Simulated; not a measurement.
**F2H2O2Si···SiH4···H2O: density, localisation and related maps**

```yaml
atoms:
  - { symbol: Si, position_ang: [-1.8885, 0.1312, -0.2841] }
  - { symbol: Si, position_ang: [2.3577, -0.6033, -0.7629] }
  - { symbol: F, position_ang: [-1.2345, -0.1093, -1.7003] }
  - { symbol: F, position_ang: [-1.7416, -1.2146, 0.5181] }
  - { symbol: O, position_ang: [-3.4249, 0.5850, -0.4656] }
  - { symbol: H, position_ang: [0.4887, 0.5966, 1.6662] }
  - { symbol: O, position_ang: [-1.0915, 1.2376, 0.5845] }
  - { symbol: H, position_ang: [1.2719, -1.5548, -0.4200] }
  - { symbol: O, position_ang: [1.2706, 0.1445, 2.0047] }
  - { symbol: H, position_ang: [2.8436, -0.9440, -2.1303] }
  - { symbol: H, position_ang: [1.8413, 0.7869, -0.7983] }
  - { symbol: H, position_ang: [3.4914, -0.7286, 0.1821] }
  - { symbol: H, position_ang: [-3.9642, 0.1712, -1.1408] }
  - { symbol: H, position_ang: [-1.1571, 2.1620, 0.3402] }
  - { symbol: H, position_ang: [0.9370, -0.6608, 2.4064] }
```

The product side of a reaction path; geometry: PBE0-D4/def2-TZVP.

These are results of an electronic-structure code, RKS PBE0-D4/def2-TZVPP, not measurements.

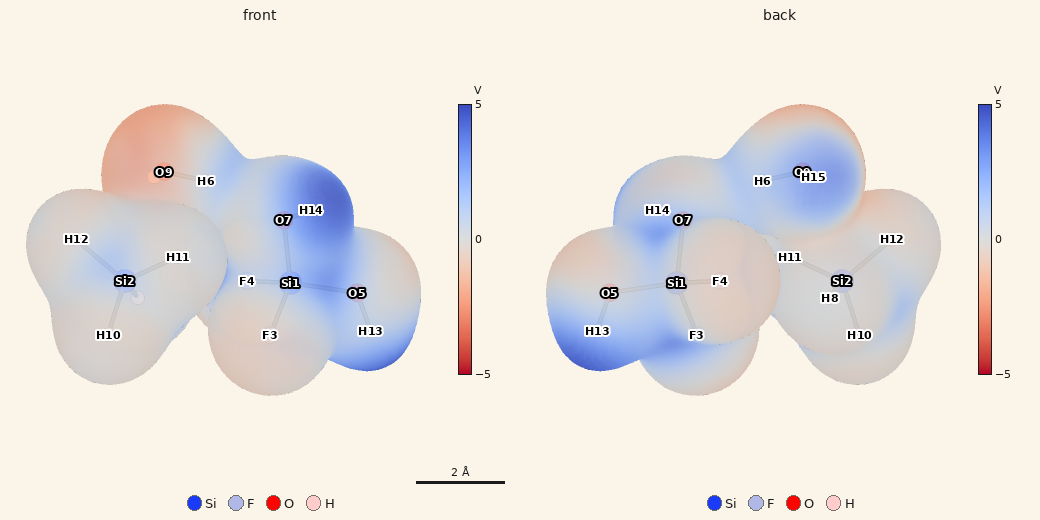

Figure 1. The electrostatic potential painted on the density surface at 0.004 e/bohr³, seen from the front and from behind; red is negative and blue positive.

> Where is the surface potential most negative and most positive?

The most negative region (about −2.0 V) lies over O9, the most positive (about +4.3 V) over H13 and H14. O9 is a likely acceptor of a hydrogen bond.

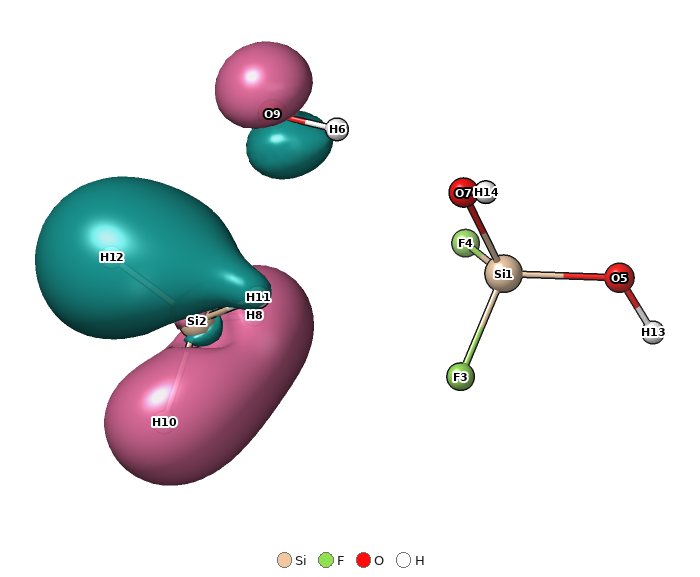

Figure 2. The HOMO−1 at ±0.1 Å⁻³ᐟ² (teal and pink are the two phases), seen across its widest extent.

> Where does this orbital lie, and at what energy?

Its weight (Hirshfeld) is mainly on Si2 (about 40 %), H12 (about 25 %), H10 (about 15 %), H8 (about 10 %) and O9 (about 10 %). Its energy is −9.27 eV.

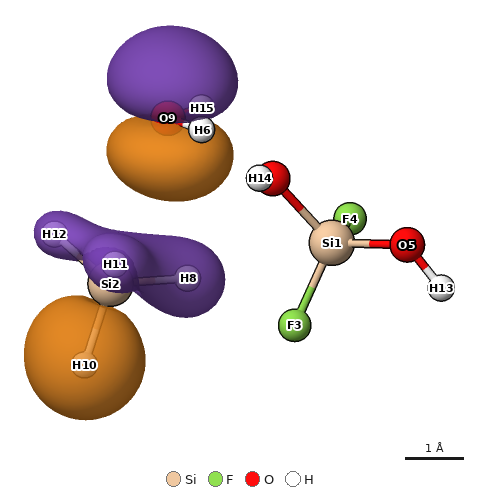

Figure 3. The HOMO at ±0.08 Å⁻³ᐟ² (orange and purple are the two phases), seen at a tilt.

> What is the character of this orbital?

It lies mainly on O9 (about 65 %), Si2 (about 10 %) and H10 (about 10 %). Its energy is −8.45 eV.

A run of the PBE0-D4/def2-TZVPP calculation behind this (15 atoms in its input) needed 6.5 s of wall time on one NVIDIA H100 GPU, with 4 threads of AMD EPYC 7R13. Command: `dft run in.yaml --threads 4 --pin off --events-out ev --progress --plain --max-ram 66560MiB --backend cuda --devices 0, --max-vram 37GiB`. The host and GPU were shared, and the program was a development build.
